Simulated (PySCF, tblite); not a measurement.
# C8H10BN: geometry, infrared bands and NMR shifts

Aim: predict the infrared bands and NMR shifts of C8H10BN (`C#C[C@@H]1CCB(C#N)[C@@H]1C`).

The runs use tblite 0.8.0 and PySCF 2.14.0, with density-fitted response routines of our own; the level of theory stands in each step. All values are computed, except where a source is named. Atoms are numbered from 0 throughout.

**1. The molecule as given**

20 atoms, charge 0, multiplicity 1; geometry from: force field or distance geometry start.

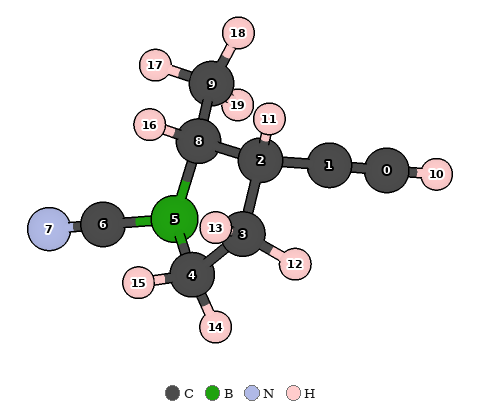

As it starts; carbon dark grey, boron green, nitrogen light blue, hydrogen pink, atoms numbered.

**2. Optimising the geometry with GFN2-xTB**

Job settings and geometry (Å):

```
{"job": {"kind": "relax", "xc": "GFN2-xTB", "basis": "xTB"}, "charge": 0, "multiplicity": 1}
C      2.120500     1.534100    -1.547600
C      1.582700     0.973300    -0.620500
C      0.949900     0.274100     0.500500
C      1.245200    -1.195600     0.402500
C      0.118200    -1.875300    -0.310300
B     -0.980200    -0.731900    -0.592100
C     -2.483400    -1.058500    -0.762400
N     -3.614200    -1.312400    -0.895700
C     -0.526900     0.418600     0.436400
C     -1.079800     1.758400     0.082500
H      2.569600     2.041700    -2.374100
H      1.389300     0.693900     1.433700
H      2.178500    -1.302400    -0.175800
H      1.363100    -1.644000     1.417600
H      0.421800    -2.367300    -1.260000
H     -0.372900    -2.578400     0.401800
H     -0.964400     0.089400     1.421600
H     -2.159600     1.739900     0.399800
H     -0.635500     2.604600     0.641500
H     -1.127200     1.948300    -1.012200
```

Command:

```console
> OMP_NUM_THREADS=1 python probes_run.py task.json out
```

One launch serves the whole session: the jobs run in the order shown.

Output:

```text
step      E/eV     max force
  0    -713.76718    2.376
  1    -714.01374    4.832
  2    -714.05201    3.860
  3    -714.25330    0.868
  4    -714.30599    0.711
  5    -714.32144    3.078
  6    -714.36319    0.802
  7    -714.37635    0.367
  8    -714.39572    0.409
  9    -714.41455    0.681
 10    -714.42919    0.568
 11    -714.43992    0.246
 12    -714.45009    0.268
 13    -714.46306    0.492
 14    -714.47925    0.396
 15    -714.49309    0.244
 16    -714.50230    0.237
 17    -714.50973    0.214
 18    -714.51617    0.215
 19    -714.52140    0.222
 20    -714.52579    0.126
 21    -714.52884    0.174
 22    -714.53144    0.154
 23    -714.53399    0.118
 24    -714.53723    0.102
 25    -714.53938    0.094
 26    -714.54150    0.093
 27    -714.54338    0.100
 28    -714.54563    0.115
 29    -714.54807    0.111
 30    -714.55072    0.136
 31    -714.55360    0.147
 32    -714.55683    0.131
 33    -714.55999    0.122
 34    -714.56257    0.114
 35    -714.56467    0.086
 36    -714.56682    0.111
 37    -714.56900    0.170
 38    -714.57118    0.115
 39    -714.57297    0.087
 40    -714.57433    0.071
 41    -714.57533    0.081
 42    -714.57665    0.079
 43    -714.57790    0.102
 44    -714.57946    0.124
 45    -714.58127    0.107
 46    -714.58329    0.093
 47    -714.58519    0.101
 48    -714.58693    0.099
 49    -714.58848    0.129
 50    -714.58988    0.145
 51    -714.59128    0.130
 52    -714.59272    0.094
 53    -714.59405    0.104
 54    -714.59497    0.092
 55    -714.59583    0.090
 56    -714.59648    0.058
 57    -714.59735    0.057
 58    -714.59774    0.052
 59    -714.59823    0.055
 60    -714.59852    0.049
 61    -714.59884    0.040
 62    -714.59914    0.043
 63    -714.59942    0.044
 64    -714.59964    0.038
 65    -714.59980    0.029
 66    -714.59993    0.022
 67    -714.60005    0.030
 68    -714.60020    0.037
 69    -714.60041    0.049
 70    -714.60065    0.045
 71    -714.60087    0.042
 72    -714.60106    0.039
 73    -714.60126    0.046
 74    -714.60151    0.051
 75    -714.60181    0.037
 76    -714.60205    0.035
 77    -714.60221    0.034
 78    -714.60230    0.038
 79    -714.60237    0.028
 80    -714.60243    0.020
 81    -714.60247    0.016
 82    -714.60250    0.015
 83    -714.60252    0.011
 84    -714.60253    0.009
```

The steps of the relaxation: (not every step is listed)

```csv
step,energy from step 0 (eV),largest force (eV/Å)
0,0.0000,2.3758
1,-0.2466,4.8324
2,-0.2848,3.8598
3,-0.4861,0.8676
4,-0.5388,0.7113
5,-0.5543,3.0777
6,-0.5960,0.8020
7,-0.6092,0.3665
8,-0.6285,0.4090
15,-0.7259,0.2444
22,-0.7643,0.1537
29,-0.7809,0.1107
36,-0.7996,0.1114
43,-0.8107,0.1017
50,-0.8227,0.1454
57,-0.8302,0.0573
64,-0.8325,0.0375
71,-0.8337,0.0415
78,-0.8351,0.0375
79,-0.8352,0.0285
80,-0.8352,0.0201
81,-0.8353,0.0157
82,-0.8353,0.0154
83,-0.8353,0.0110
84,-0.8353,0.0093
```

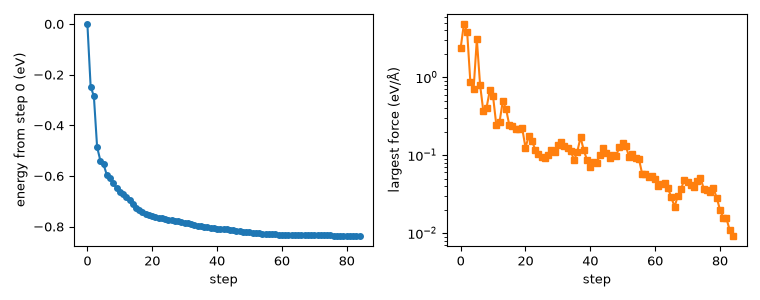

Energy and force, step by step.

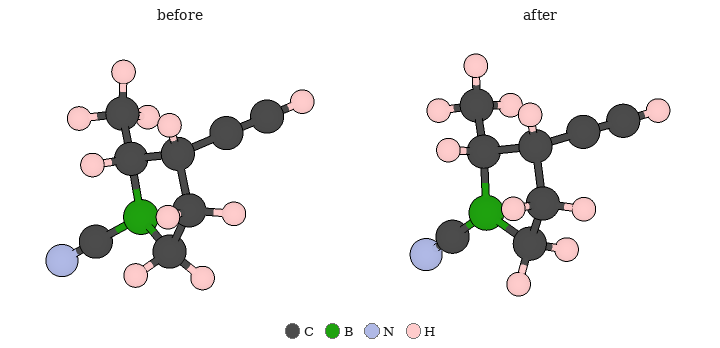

The geometry before (left) and after (right).

Close pairs (by a distance rule), those that changed most:

```csv
bond,before (Å),after (Å),change (Å)
C2–C8,1.485,1.553,+0.068
C3–C4,1.497,1.538,+0.041
C4–B5,1.610,1.573,-0.038
C9–H17,1.126,1.088,-0.038
C2–C3,1.502,1.539,+0.036
B5–C6,1.548,1.511,-0.036
C8–C9,1.492,1.528,+0.036
B5–C8,1.608,1.582,-0.027
```

The end geometry stands in the next job.

**3. Infrared spectrum with GFN2-xTB**

Job settings and geometry (Å):

```
{"job": {"kind": "ir", "xc": "GFN2-xTB", "basis": "xTB"}, "charge": 0, "multiplicity": 1}
C      1.959627     1.336464    -1.717023
C      1.501893     0.881119    -0.709206
C      0.964055     0.304105     0.508416
C      1.231100    -1.211039     0.535968
C      0.156306    -1.824134    -0.377120
B     -1.075581    -0.856888    -0.236014
C     -2.481559    -1.099786    -0.734136
N     -3.557699    -1.278456    -1.096946
C     -0.583771     0.422158     0.554200
C     -1.116979     1.796687     0.152940
H      2.361046     1.746975    -2.595105
H      1.430813     0.812059     1.359235
H      2.244189    -1.451609     0.212581
H      1.098848    -1.578937     1.556136
H      0.500059    -1.774569    -1.416312
H     -0.012320    -2.881017    -0.166794
H     -0.874997     0.249774     1.602170
H     -2.199508     1.826158     0.256713
H     -0.686692     2.576372     0.779526
H     -0.863977     2.015242    -0.881961
```

Output:

```text
mode    cm-1     km/mol
  1      45.3      2.90
  2      95.5      4.88
  3     116.1      3.19
  4     141.3      1.51
  5     160.4      1.94
  6     205.9      0.76
  7     237.9      1.23
  8     273.1      2.58
  9     312.1      3.78
 10     384.6      1.16
 11     419.0      0.55
 12     443.8      0.89
 13     484.9      6.35
 14     521.3      3.00
 15     608.1      8.05
 16     625.3     18.65
 17     671.2     16.06
 18     694.7     29.38
 19     761.6     48.65
 20     858.5      3.58
 21     897.7      2.91
 22     964.5     16.51
 23     977.4      9.32
 24     984.4      3.31
 25    1024.8     45.63
 26    1065.5      3.19
 27    1078.6     12.89
 28    1105.2     22.99
 29    1145.0      6.06
 30    1158.2      5.53
 31    1179.7     24.81
 32    1199.5      4.69
 33    1235.1      0.37
 34    1260.1     13.94
 35    1271.7     10.83
 36    1302.1      2.47
 37    1317.7      1.90
 38    1413.8      1.24
 39    1435.5     16.92
 40    1489.9      0.68
 41    1495.3      3.21
 42    1505.9      3.78
 43    2289.4     12.17
 44    2332.6     45.55
 45    2861.3     31.57
 46    2921.0     43.66
 47    2934.7      9.76
 48    2970.6     59.32
 49    2991.5     31.44
 50    2998.9     47.00
 51    3018.5     42.84
 52    3034.5     32.65
 53    3043.9     20.59
 54    3394.4      1.72
```

Which atoms move in the most intense modes:

```csv
cm⁻¹,km/mol,atoms
762,48.6,"C4 24 %, H15 17 %, B5 15 %"
1025,45.6,"B5 32 %, H18 11 %"
2333,45.5,"C6 58 %, N7 41 %"
2921,43.7,H11 92 %
2971,59.3,H13 84 %
2999,47.0,H12 78 %
3018,42.8,H18 90 %
3034,32.6,H17 84 %
```

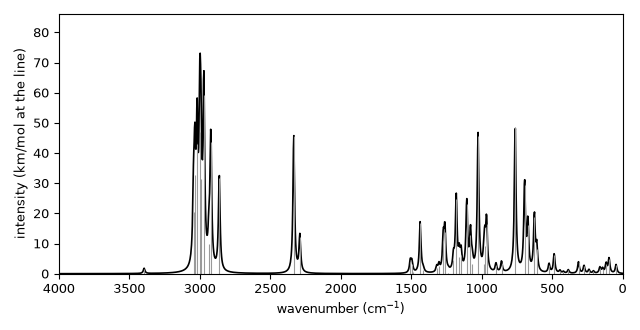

The infrared spectrum from these modes, unscaled. Lines are broadened to a width of 14 cm⁻¹ (Lorentzian).

**4. NMR shieldings: PBE0/pcSseg-1**

Same as in step 3 but for these lines:

```diff
@@ -1,2 +1,2 @@
-{"job": {"kind": "ir", "xc": "GFN2-xTB", "basis": "xTB"}, "charge": 0, "multiplicity": 1}
+{"job": {"kind": "nmr", "xc": "PBE0", "basis": "pcSseg-1"}, "charge": 0, "multiplicity": 1}
 C      1.959627     1.336464    -1.717023
```

With the program's defaults for keys left out, this is: GIAO PBE0/pcSseg-1 NMR shielding, non-relativistic, gas phase.

Output:

```text
coarse grid: 17040 points
cycle   1  E = -389.7451698859  dE =  1.346e+00  |g| = 5.207e-01  |ddm| = 4.199e+00
cycle   2  E = -389.6981401496  dE =  4.703e-02  |g| = 7.117e-01  |ddm| = 1.115e+00
cycle   3  E = -389.8040707250  dE = -1.059e-01  |g| = 2.471e-01  |ddm| = 5.705e-01
cycle   4  E = -389.8169384881  dE = -1.287e-02  |g| = 5.376e-02  |ddm| = 1.766e-01
cycle   5  E = -389.8175595010  dE = -6.210e-04  |g| = 1.406e-02  |ddm| = 5.160e-02
cycle   6  E = -389.8175957964  dE = -3.630e-05  |g| = 7.178e-03  |ddm| = 1.764e-02
cycle   7  E = -389.8176077287  dE = -1.193e-05  |g| = 2.165e-03  |ddm| = 6.319e-03
cycle   8  E = -389.8176088485  dE = -1.120e-06  |g| = 3.780e-04  |ddm| = 1.851e-03
final grid: 165584 points
cycle   9  E = -389.8775814803  dE = -5.985e-05  |g| = 8.453e-03  |ddm| = 5.481e-02
cycle  10  E = -389.8775740828  dE =  7.397e-06  |g| = 1.012e-02  |ddm| = 1.810e-02
cycle  11  E = -389.8775987917  dE = -2.471e-05  |g| = 2.370e-03  |ddm| = 1.045e-02
cycle  12  E = -389.8776001042  dE = -1.313e-06  |g| = 5.091e-04  |ddm| = 1.946e-03
cycle  13  E = -389.8776001641  dE = -5.983e-08  |g| = 1.235e-04  |ddm| = 4.741e-04
cycle  14  E = -389.8776001676  dE = -3.499e-09  |g| = 3.785e-05  |ddm| = 1.429e-04
cycle  15  E = -389.8776001678  dE = -2.516e-10  |g| = 2.267e-05  |ddm| = 4.622e-05
converged SCF energy = -389.8776001678

GIAO shielding tensors (ppm)
atom      isotropic    diamagn.    paramagn.     s11        s22        s33       span
  0 C      107.521     259.411    -151.891     36.419     38.915    247.228    210.809
  1 C       95.526     265.544    -170.018     -8.503      1.019    294.063    302.565
  2 C      146.613     244.097     -97.484    127.082    151.902    160.856     33.774
  3 C      149.312     248.115     -98.804    125.813    149.669    172.452     46.640
  4 C      152.044     253.455    -101.410    134.462    148.966    172.704     38.243
  5 B       18.931     188.897    -169.966    -76.050     20.623    112.219    188.269
  6 C       57.625     260.725    -203.100    -65.124    -56.765    294.765    359.889
  7 N     -135.365     337.159    -472.524   -307.748   -242.433    144.086    451.834
  8 C      135.986     251.940    -115.954    113.448    139.111    155.398     41.950
  9 C      172.065     243.958     -71.893    159.449    171.959    184.789     25.340
 10 H       30.139      34.987      -4.848     24.781     24.927     40.708     15.927
 11 H       28.490      29.439      -0.949     24.909     26.394     34.168      9.258
 12 H       29.282      29.712      -0.430     25.058     27.400     35.387     10.329
 13 H       29.820      30.901      -1.081     25.242     27.912     36.306     11.064
 14 H       29.872      29.549       0.323     24.853     29.404     35.359     10.506
 15 H       29.845      28.686       1.158     24.823     28.631     36.079     11.256
 16 H       30.252      31.537      -1.285     25.124     29.809     35.822     10.698
 17 H       29.953      28.607       1.346     24.998     28.072     36.789     11.791
 18 H       30.522      28.643       1.879     25.711     28.395     37.460     11.750
 19 H       30.082      29.614       0.468     25.685     29.938     34.622      8.936
```

Run time: 2.3 min. Hardware: 1 thread of Intel Xeon at 2.50GHz, shared host; peak memory 0.98 GiB.

The references, computed at this level on geometries of the same kind, shield at (ppm): 1H TMS 31.72, 13C TMS 186.9, 15N NH3 267.7, 11B BF3·OEt2 100.1. Their shielding less the atom's gives the shift. The references are single molecules in the gas phase, so shifts against H2O, NH3, PH3, H3PO4 or CFCl3 are not on the usual liquid scales and can be off by tens of ppm. Atoms listed in one row are averaged.

```csv
atoms,environment,σ (ppm),δ (ppm),δ scaled to CDCl3
C6,nitrile carbon,57.6,129.3,124.3
C1,alkyne carbon,95.5,91.4,87.3
C0,terminal alkyne carbon,107.5,79.4,75.6
C8,sp3 CH bonded to B,136.0,50.9,47.8
C2,propargylic sp3 CH,146.6,40.3,37.4
C3,sp3 CH2 in a ring,149.3,37.6,34.8
C4,sp3 CH2 bonded to B,152.0,34.9,32.1
C9,methyl carbon,172.1,14.9,12.6
H11,hydrogen on a propargylic sp3 CH,28.49,3.23,3.15
H12,hydrogen on an sp3 CH2 in a ring,29.28,2.44,2.40
H13,hydrogen on an sp3 CH2 in a ring,29.82,1.90,1.89
H15,hydrogen on an sp3 CH2 bonded to B,29.84,1.87,1.87
H14,hydrogen on an sp3 CH2 bonded to B,29.87,1.84,1.84
H10,hydrogen on a terminal alkyne carbon,30.14,1.58,1.59
"H17, H18, H19",hydrogen on a methyl carbon,30.19,1.53,1.55
H16,hydrogen on an sp3 CH bonded to B,30.25,1.47,1.49
B5,"boron bonded to 3 C, in a 5-membered ring",18.9,81.1,–
N7,nitrile nitrogen,-135.4,403.1,–
```

The scaled column applies a straight-line fit of computed shieldings to shifts measured in CDCl3 (root-mean-square error 0.16 ppm for H, 1.9 ppm for C).

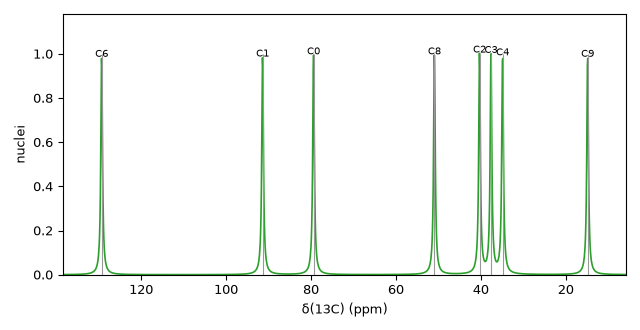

13C lines at the computed shifts, without couplings. Lines are broadened to a width of 0.46 ppm (Lorentzian).

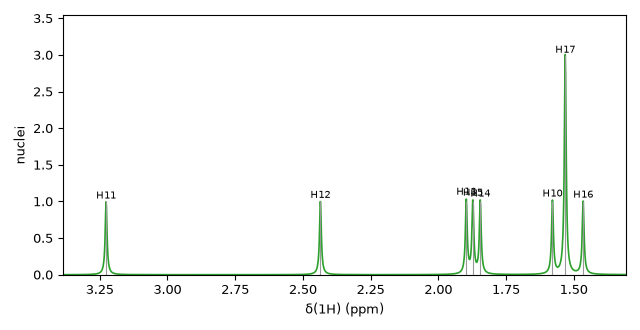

1H lines at the computed shifts, without couplings. Lines are broadened to a width of 0.01 ppm (Lorentzian).

The run also stored atomic charges by several schemes (e):

```csv
atoms,Mulliken,IAO,Hirshfeld,ESP fit
C0,-0.43,-0.26,-0.12,-0.48
C1,0.31,-0.03,-0.03,0.07
C2,-0.22,-0.12,-0.01,-0.16
C3,-0.13,-0.24,-0.06,-0.02
C4,-0.47,-0.41,-0.14,-0.31
B5,0.66,0.27,0.22,0.26
C6,-0.09,0.04,0.01,0.17
N7,-0.22,-0.18,-0.19,-0.37
C8,-0.51,-0.23,-0.08,0.26
C9,-0.19,-0.41,-0.12,-0.54
```

Hirshfeld charges:

C0 -0.12; C1 -0.03; C2 -0.01; C3 -0.06; C4 -0.14; B5 0.22; C6 0.01; N7 -0.19; C8 -0.08; C9 -0.12; H10 0.09; H11 0.05; H12 0.04; H13 0.04; H14 0.05; H15 0.05; H16 0.05; H17 0.04; H18 0.04; H19 0.03

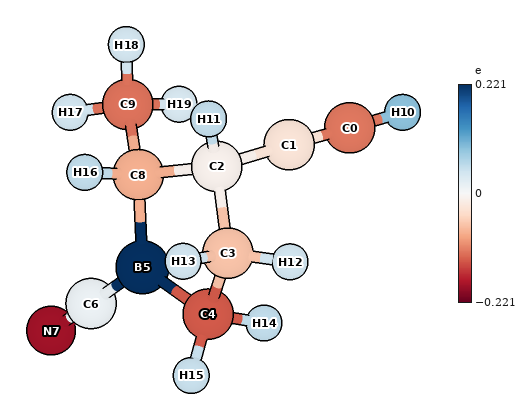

Hirshfeld charges, as colours on the atoms.

Mayer bond orders: C0–C1 2.54, C1–C2 0.96, C2–C3 1.02, C3–C4 1.04, C4–B5 1.00, B5–C6 0.94, C6–N7 2.86, B5–C8 0.94, C8–C9 1.06, C8–C2 0.99.

Ring of atoms C2, C3, C4, B5, C8: NICS(0) 0.2, NICS(1) -3.2, NICS(1)zz -3.2 ppm (means of both faces).

Orbitals, density, ELF and potential are computed afterwards from the orbital file.

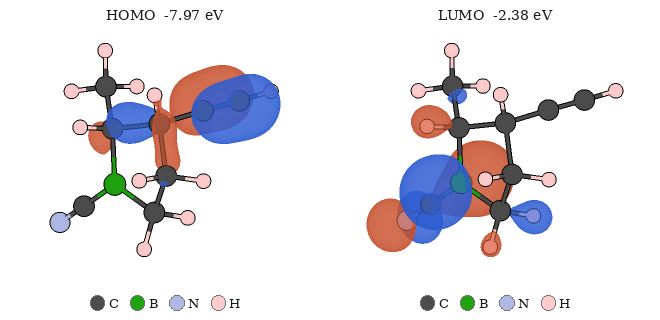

PBE0/pcSseg-1 orbitals near the gap, drawn at the value that encloses 70 % of each; the two colours are the two signs.

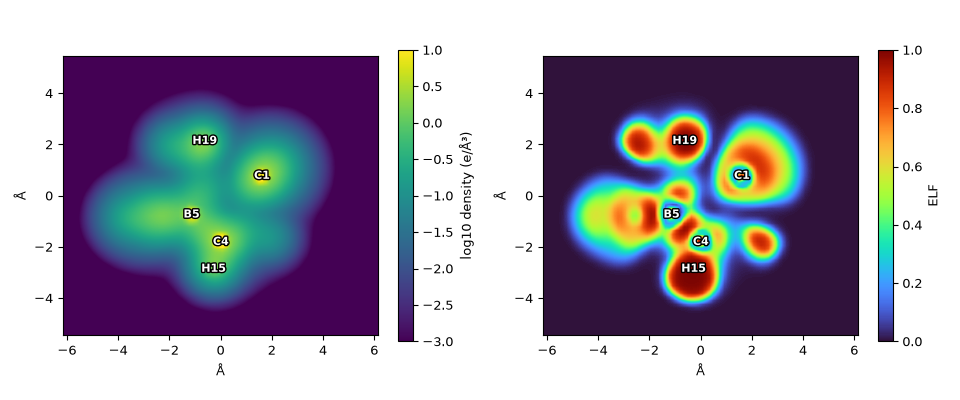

Density (left) and ELF (right) in a plane through or near 5 of the atoms.

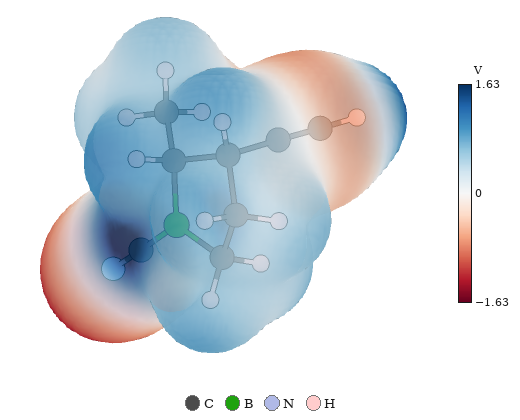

The potential that a unit positive charge feels on the 0.002 e/bohr³ surface, from -1.63 V near N7 to 1.51 V near B5.

**5. Results**

| quantity | value |
| --- | --- |
| strongest single infrared mode (GFN2-xTB) | 2971 cm⁻¹, 59 km/mol |
| zero-point energy (GFN2-xTB) | 99.2 kcal/mol |
| 13C shifts against TMS (PBE0/pcSseg-1) | 129.3, 91.4, 79.4, 50.9, 40.3, 37.6, 34.9, 14.9 ppm |
| 1H shifts against TMS (PBE0/pcSseg-1, means over atoms taken as alike) | 3.23, 2.44, 1.90, 1.87, 1.84, 1.58, 1.53, 1.47 ppm |
| 11B shifts against BF3·OEt2 (PBE0/pcSseg-1) | 81.1 ppm |
| 15N shifts against NH3 (PBE0/pcSseg-1) | 403.1 ppm |
| surface potential, least and greatest | -1.63 V and 1.51 V |

In words: The optimisation took 84 steps and gained 0.835 eV; among the close pairs (by a distance rule), C2–C8 changed most, from 1.485 to 1.553 Å. All 54 modes are real, so the xTB geometry is a minimum. The strongest single mode, at 2971 cm⁻¹, moves mainly H13. GFN2-xTB is a fitted tight-binding method: band positions and strengths are rough. Its intensities can rank the bands wrongly. At PBE0/pcSseg-1: The largest span, 452 ppm, is at N7, where the paramagnetic term is -473 ppm. By nearest atom (PBE0/pcSseg-1), the HOMO sits on C0 41 %; C1 32 % and the LUMO on B5 46 %; N7 21 %.
